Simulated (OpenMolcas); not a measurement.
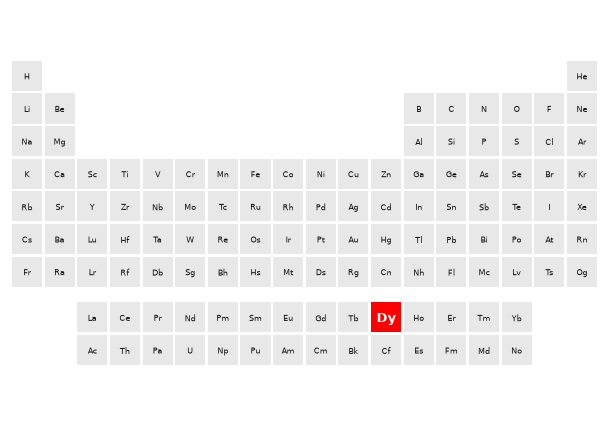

The place of dysprosium in the periodic table.

Multiconfigurational calculation for Dy²⁺ complex (part 1 of 2)

- system: Dy²⁺ with 6 ligands (O; octahedron, 2.434 Å), embedded in CaO by model potentials and point charges, whose field is part of the energies.
- method: state-averaged RASSCF, active space 10 electrons in the shells 4f 5d; RAS3 5d with at most 1 electron, basis ANO-RCC-VDZP on the metal and ANO-RCC-VDZP on the ligands, DKH2 scalar Hamiltonian, spin-orbit coupling by RASSI with atomic mean-field integrals (OpenMolcas)

Input file:
```
&GATEWAY
Basis set
Dy.ANO-RCC-VDZP.
Dy1 0.0 0.0 0.0 Angstrom
End of basis
Basis set
O.ANO-RCC-VDZP.
L1 2.434000 0.000000 0.000000 Angstrom
L2 0.000000 2.434000 0.000000 Angstrom
L3 0.000000 0.000000 2.434000 Angstrom
End of basis
Basis set
Ca.EMB-AIMP.Pascual.13s7p.1s1p.ECP.CaO.
PseudoCharge
* 3 symmetry-unique lattice sites within 7.6 angstrom
End of basis
Basis set
Ca.EMB-AIMP.Pascual.0s.0s.ECP.CaO.
PseudoCharge
* 24 symmetry-unique lattice sites within 7.6 angstrom
End of basis
Basis set
O.EMB-AIMP.Pascual.0s.0s.ECP.CaO.
PseudoCharge
* 31 symmetry-unique lattice sites within 7.6 angstrom
End of basis
Symmetry
XYZ
AngMom=0.0 0.0 0.0
AMFI
RICD
XField
1037 Angstrom 0
* Evjen-weighted lattice charges
&SEWARD
&RASSCF
FileOrb=start.orb
Symmetry=1
Spin=5
nActEl=10 0 1
Inactive=30 27
Ras2=0 7
Ras3=5 0
CIRoot=35 35 1
SDav=35
CIMx=300
Iter=150 100
PrWF=0.3
OrbListing=Nothing
MaxOrb=0
LevShft=1.0
>>> COPY $Project.JobIph JOB001
&RASSCF
FileOrb=start.orb
Symmetry=2
Spin=7
nActEl=10 0 1
Inactive=30 27
Ras2=0 7
Ras3=5 0
CIRoot=105 105 1
SDav=105
CIMx=300
Iter=150 100
PrWF=0.3
OrbListing=Nothing
MaxOrb=0
LevShft=1.0
>>> COPY $Project.JobIph JOB002
&RASSCF
FileOrb=start.orb
Symmetry=2
Spin=5
nActEl=10 0 1
Inactive=30 27
Ras2=0 7
Ras3=5 0
CIRoot=87 87 1
SDav=1225
CIMx=300
Iter=150 100
PrWF=0.3
OrbListing=Nothing
MaxOrb=0
CIOnly
LevShft=1.0
>>> COPY $Project.JobIph JOB003
&RASSI
NrOfJobIphs=3 13 54 62
1 2 3 4 5 6 7 8 9 10 11 12 13
1 2 3 4 5 6 7 8 9 10 11 12 13 14 15 16 17 18 19 20 21 22 23 24 25 26 27
28 29 30 31 32 33 34 35 36 37 38 39 40 41 42 43 44 45 46 47 48 49 50 51
52 53 54
1 2 3 4 5 6 7 8 9 10 11 12 13 14 15 16 17 18 19 20 21 22 23 24 25 26 27
28 29 30 31 32 33 34 35 36 37 38 39 40 41 42 43 44 45 46 47 48 49 50 51
52 53 54 55 56 57 58 59 60 61 62
IphNames
JOB001
JOB002
JOB003
EJob
SpinOrbit
DIPRint=1.0
SOCoupling=1000.0
Subsets=2
Property=9
'ANGMOM' 1 'ANGMOM' 2 'ANGMOM' 3 'MLTPL  1' 1 'MLTPL  1' 2 'MLTPL  1' 3
'AMFI' 1 'AMFI' 2 'AMFI' 3
SOProperty=3
'ANGMOM' 1 'ANGMOM' 2 'ANGMOM' 3
```

The file start.orb holds starting orbitals from an earlier step. A driver script formed the levels outside the program, from RASSI's spin-orbit matrix and the active-space energies, averaged over the components of each term or state.

Hardware: 1 thread of Intel Xeon (Granite Rapids), 64 GiB of memory available, shared host.

Run as:
```bash
OMP_NUM_THREADS=1 MOLCAS_MEM=3686 MOLCAS_PROJECT=a pymolcas a.inp > a.log  # once for each step of the input, in one work folder
```

Output (extracts):
```
--- SEWARD ---
Basis set label: DY.ANO-RCC...7S6P4D2F1G.

      Electronic valence basis set:
      ------------------
      Associated Effective Charge  66.000000 au
      Associated Actual Charge     66.000000 au
      Nuclear Model: Point charge

      Shell  nPrim  nBasis  Cartesian Spherical Contaminant
         s      25       7        X
         p      22       6        X
         d      15       4                 X
         f      11       2                 X
         g       4       1                 X
                  Relativistic Douglas-Kroll-Hess integrals:
                    - DKH order of Hamiltonian: 2
                    - DKH order of Properties : 0
                  Atomic mean-field integrals
--- RASSCF ---
Wave function specifications:
      -----------------------------

      Number of closed shell electrons         114
      Number of electrons in active shells      10
      Max number of holes in RAS1 space          0
      Max nr of electrons in RAS3 space          1
      Number of inactive orbitals               57
      Number of active orbitals                 12
      Number of secondary orbitals             107
      Spin quantum number                      2.0
      State symmetry                             1
Orbital specifications:
      -----------------------

      Symmetry species                           1   2
                                                ag  au
      Frozen orbitals                            0   0
      Inactive orbitals                         30  27
      Active orbitals                            5   7
      RAS1 orbitals                              0   0
      RAS2 orbitals                              0   7
      RAS3 orbitals                              5   0
      Secondary orbitals                        55  52
      Deleted orbitals                           0   0
      Number of basis functions                 90  86
      Number of CSFs                            35
      Number of root(s) required                35
      Iter CI   SX   CI       RASSCF       Energy    max ROT     max BLB   max BLB  Level Ln srch  Step   QN
          iter iter root      energy       change     param      element    value   shift minimum  type update
 Nr of preliminary CI iterations:   1
 ###############################################################################
 ###############################################################################
 ###                                                                         ###
 ###                                                                         ###
 ###    WARNING: Problems in orbital optimization.                           ###
 ###                                                                         ###
 ###                                                                         ###
 ###############################################################################
 ###############################################################################
  Warning: In symmetry  1, orbital p=  31 has diagonal density matrix element D(p,p) close to zero. D(p,p)=  0.000000E+00
  Warning: In symmetry  1, orbital p=  32 has diagonal density matrix element D(p,p) close to zero. D(p,p)=  0.000000E+00
        ...
  Warning: In symmetry  1, orbital p=  33 has diagonal density matrix element D(p,p) close to zero. D(p,p)=  0.000000E+00
  Warning: In symmetry  1, orbital p=  34 has diagonal density matrix element D(p,p) close to zero. D(p,p)=  0.000000E+00
  Warning: In symmetry  1, orbital p=  35 has diagonal density matrix element D(p,p) close to zero. D(p,p)=  0.000000E+00
       17   1    4    0  -603.57552867   -5.18E-09   3.77E-06   30  33 1  6.80E-06   1.00   1.04    QN   YES
      Convergence after 17 iterations
       18   1    4    0  -603.57552867   -1.51E-09   3.77E-06   13  48 2  2.54E-06   1.00   1.04    QN   YES
      Natural orbitals and occupation numbers for root  1
      sym 1:   0.000000   0.000000   0.000000   0.000000   0.000000
      sym 2:   1.149532   1.000000   1.850468   1.149532   1.149532   1.850468   1.850468
      Natural orbitals and occupation numbers for root  2
      sym 1:   0.000000   0.000000   0.000000   0.000000   0.000000
      sym 2:   1.442541   1.400997   1.560662   1.005004   1.439246   1.594631   1.556920
      Natural orbitals and occupation numbers for root  3
      sym 1:   0.000000   0.000000   0.000000   0.000000   0.000000
      sym 2:   1.026505   1.293280   1.705233   1.546837   1.417411   1.564049   1.446685
::    RASSCF root number  1 Total energy: -12603.65107008
::    RASSCF root number  2 Total energy: -12603.65072888
::    RASSCF root number  3 Total energy: -12603.65072888
::    RASSCF root number  4 Total energy: -12603.65072888
::    RASSCF root number  5 Total energy: -12603.65051483
::    RASSCF root number  6 Total energy: -12603.65051483
::    RASSCF root number  7 Total energy: -12603.64923780
::    RASSCF root number  8 Total energy: -12603.64923780
::    RASSCF root number  9 Total energy: -12603.64923780
::    RASSCF root number 10 Total energy: -12603.64919730
::    RASSCF root number 11 Total energy: -12603.64919729
::    RASSCF root number 12 Total energy: -12603.64919729
::    RASSCF root number 13 Total energy: -12603.64905909
::    RASSCF root number 14 Total energy: -12603.57618515
::    RASSCF root number 15 Total energy: -12603.57618515
::    RASSCF root number 16 Total energy: -12603.57618515
::    RASSCF root number 17 Total energy: -12603.57558649
::    RASSCF root number 18 Total energy: -12603.57530613
::    RASSCF root number 19 Total energy: -12603.57530613
::    RASSCF root number 20 Total energy: -12603.57530613
::    RASSCF root number 21 Total energy: -12603.57452206
::    RASSCF root number 22 Total energy: -12603.53494358
::    RASSCF root number 23 Total energy: -12603.53494358
::    RASSCF root number 24 Total energy: -12603.53494358
::    RASSCF root number 25 Total energy: -12603.53303734
::    RASSCF root number 26 Total energy: -12603.53303734
::    RASSCF root number 27 Total energy: -12603.53188461
::    RASSCF root number 28 Total energy: -12603.53188461
::    RASSCF root number 29 Total energy: -12603.53188461
::    RASSCF root number 30 Total energy: -12603.53034181
--- RASSCF ---
Wave function specifications:
      -----------------------------

      Number of closed shell electrons         114
      Number of electrons in active shells      10
      Max number of holes in RAS1 space          0
      Max nr of electrons in RAS3 space          1
      Number of inactive orbitals               57
      Number of active orbitals                 12
      Number of secondary orbitals             107
      Spin quantum number                      3.0
      State symmetry                             2
Orbital specifications:
      -----------------------

      Symmetry species                           1   2
                                                ag  au
      Frozen orbitals                            0   0
      Inactive orbitals                         30  27
      Active orbitals                            5   7
      RAS1 orbitals                              0   0
      RAS2 orbitals                              0   7
      RAS3 orbitals                              5   0
      Secondary orbitals                        55  52
      Deleted orbitals                           0   0
      Number of basis functions                 90  86
      Number of CSFs                           105
      Number of root(s) required               105
      Iter CI   SX   CI       RASSCF       Energy    max ROT     max BLB   max BLB  Level Ln srch  Step   QN
          iter iter root      energy       change     param      element    value   shift minimum  type update
 Nr of preliminary CI iterations:   1
      Total energies have been shifted. Add               -12000.00 au
        1   1   10    0  -603.46739013    0.00E+00  -5.87E-02   31  38 2  3.06E-01*  1.11   0.00    SX    NO
        2   1   10    0  -603.58797001   -1.21E-01*  5.64E-02   11  46 2 -1.49E-01*  0.82   0.00    SX    NO
        3   1   10    0  -603.61346576   -2.55E-02*  2.30E-02   31  38 2  1.07E-01*  0.92   0.00    SX    NO
        4   1   10    0  -603.62404222   -1.06E-02*  1.87E-02   31  38 2 -6.64E-02*  0.78   0.00    SX    NO
        5   1    9    0  -603.62757657   -3.53E-03*  7.34E-03   31  38 2  5.07E-02*  0.86   0.59    LS   YES
        6   1    9    0  -603.63103846   -3.46E-03*  6.40E-03   31  38 2  4.42E-03*  0.81   1.05    QN   YES
        7   1    8    0  -603.63126672   -2.28E-04*  5.43E-03   24  33 1  2.54E-03*  0.81   1.87    LS   YES
        8   1    8    0  -603.63133188   -6.52E-05* -1.70E-03   29  36 2 -2.29E-03*  0.81   1.05    QN   YES
        9   1    7    0  -603.63134853   -1.66E-05* -6.10E-04   22  45 1  6.78E-04*  0.81   1.32    QN   YES
       10   1    7    0  -603.63135139   -2.86E-06* -1.82E-04   22  45 1  2.60E-04*  0.81   1.31    QN   YES
       11   1    6    0  -603.63135182   -4.27E-07* -1.06E-04   29  36 2  8.40E-05   0.81   1.28    QN   YES
       12   1    6    0  -603.63135188   -6.03E-08* -4.13E-05   28  32 1  4.58E-05   0.81   1.46    QN   YES
       13   1    5    0  -603.63135189   -1.31E-08* -1.83E-05   28  32 1  2.58E-05   0.81   1.56    QN   YES
       14   1    5    0  -603.63135190   -3.93E-09   9.36E-06   28  32 1  1.13E-05   0.81   1.12    QN   YES
      Convergence after 14 iterations
       15   1    5    0  -603.63135190   -3.61E-09   9.36E-06   30  31 1  3.51E-06   0.81   1.12    QN   YES
      Natural orbitals and occupation numbers for root  1
      sym 1:   0.325694   0.345214   0.002088   0.325950   0.001054
      sym 2:   1.324577   1.148344   1.032700   1.032730   1.622455   1.324654   1.514542
      Natural orbitals and occupation numbers for root  2
      sym 1:   0.325950   0.344998   0.001054   0.325911   0.002088
      sym 2:   1.622481   1.148340   1.514549   1.324604   1.324618   1.032702   1.032706
      Natural orbitals and occupation numbers for root  3
      sym 1:   0.345243   0.325657   0.002088   0.325958   0.001054
      sym 2:   1.032729   1.148344   1.324563   1.622451   1.032703   1.514541   1.324669
::    RASSCF root number  1 Total energy: -12603.74653612
::    RASSCF root number  2 Total energy: -12603.74653612
::    RASSCF root number  3 Total energy: -12603.74653612
::    RASSCF root number  4 Total energy: -12603.74544464
::    RASSCF root number  5 Total energy: -12603.74544464
::    RASSCF root number  6 Total energy: -12603.74237483
::    RASSCF root number  7 Total energy: -12603.74237483
::    RASSCF root number  8 Total energy: -12603.74237483
::    RASSCF root number  9 Total energy: -12603.73732283
::    RASSCF root number 10 Total energy: -12603.73732283
::    RASSCF root number 11 Total energy: -12603.73592098
::    RASSCF root number 12 Total energy: -12603.73592098
::    RASSCF root number 13 Total energy: -12603.73592098
::    RASSCF root number 14 Total energy: -12603.73587684
::    RASSCF root number 15 Total energy: -12603.73587684
::    RASSCF root number 16 Total energy: -12603.73587684
::    RASSCF root number 17 Total energy: -12603.73486097
::    RASSCF root number 18 Total energy: -12603.73045582
::    RASSCF root number 19 Total energy: -12603.72298064
::    RASSCF root number 20 Total energy: -12603.72298064
::    RASSCF root number 21 Total energy: -12603.72298064
::    RASSCF root number 22 Total energy: -12603.72168421
::    RASSCF root number 23 Total energy: -12603.72168421
::    RASSCF root number 24 Total energy: -12603.72143231
::    RASSCF root number 25 Total energy: -12603.72143231
::    RASSCF root number 26 Total energy: -12603.72143231
::    RASSCF root number 27 Total energy: -12603.71847833
::    RASSCF root number 28 Total energy: -12603.71847833
::    RASSCF root number 29 Total energy: -12603.71847833
::    RASSCF root number 30 Total energy: -12603.71831335
--- RASSCF ---
Wave function specifications:
      -----------------------------

      Number of closed shell electrons         114
      Number of electrons in active shells      10
      Max number of holes in RAS1 space          0
      Max nr of electrons in RAS3 space          1
      Number of inactive orbitals               57
      Number of active orbitals                 12
      Number of secondary orbitals             107
      Spin quantum number                      2.0
      State symmetry                             2
Orbital specifications:
      -----------------------

      Symmetry species                           1   2
                                                ag  au
      Frozen orbitals                            0   0
      Inactive orbitals                         30  27
      Active orbitals                            5   7
      RAS1 orbitals                              0   0
      RAS2 orbitals                              0   7
      RAS3 orbitals                              5   0
      Secondary orbitals                        55  52
      Deleted orbitals                           0   0
      Number of basis functions                 90  86
      Number of CSFs                          1225
      Number of root(s) required                87
      Iter CI   SX   CI       RASSCF       Energy    max ROT     max BLB   max BLB  Level Ln srch  Step   QN
          iter iter root      energy       change     param      element    value   shift minimum  type update
 Nr of preliminary CI iterations:   1
        1   1    0    0-12603.65702207    0.00E+00   0.00E+00   14  38 2  1.13E-02*  0.00   0.00    SX    NO
      Natural orbitals and occupation numbers for root  1
      sym 1:   0.332190   0.332179   0.001725   0.332180   0.001725
      sym 2:   1.104104   1.366272   1.440474   1.104106   1.104104   1.440467   1.440474
      Natural orbitals and occupation numbers for root  2
      sym 1:   0.484563   0.026627   0.002171   0.484563   0.002077
      sym 2:   1.496283   1.470848   1.014315   1.014314   1.009280   1.496264   1.498696
      Natural orbitals and occupation numbers for root  3
      sym 1:   0.484563   0.484563   0.002077   0.026627   0.002171
      sym 2:   1.009280   1.470848   1.498689   1.496283   1.496272   1.014314   1.014314
::    RASSCF root number  1 Total energy: -12603.70368194
::    RASSCF root number  2 Total energy: -12603.70357794
::    RASSCF root number  3 Total energy: -12603.70357794
::    RASSCF root number  4 Total energy: -12603.70357793
::    RASSCF root number  5 Total energy: -12603.70357225
::    RASSCF root number  6 Total energy: -12603.70357225
::    RASSCF root number  7 Total energy: -12603.69750426
::    RASSCF root number  8 Total energy: -12603.69750426
::    RASSCF root number  9 Total energy: -12603.69750426
::    RASSCF root number 10 Total energy: -12603.69749870
::    RASSCF root number 11 Total energy: -12603.69749870
::    RASSCF root number 12 Total energy: -12603.69749870
::    RASSCF root number 13 Total energy: -12603.69737510
::    RASSCF root number 14 Total energy: -12603.69643167
::    RASSCF root number 15 Total energy: -12603.69643167
::    RASSCF root number 16 Total energy: -12603.69643167
::    RASSCF root number 17 Total energy: -12603.69622337
::    RASSCF root number 18 Total energy: -12603.69622337
::    RASSCF root number 19 Total energy: -12603.69463701
::    RASSCF root number 20 Total energy: -12603.69463700
::    RASSCF root number 21 Total energy: -12603.69463700
::    RASSCF root number 22 Total energy: -12603.69276618
::    RASSCF root number 23 Total energy: -12603.69276618
::    RASSCF root number 24 Total energy: -12603.69276618
::    RASSCF root number 25 Total energy: -12603.69249777
::    RASSCF root number 26 Total energy: -12603.69249776
::    RASSCF root number 27 Total energy: -12603.68266124
::    RASSCF root number 28 Total energy: -12603.68266124
::    RASSCF root number 29 Total energy: -12603.68266124
::    RASSCF root number 30 Total energy: -12603.68173635
```

(Continued in part 2.) Outcome of the run: converged.

Run time: the OpenMolcas run behind this (19 atoms in its input) took 91 s of wall time on one thread of Intel Xeon 6975P-C (Granite Rapids). The machine was shared with other jobs, which can slow a run.
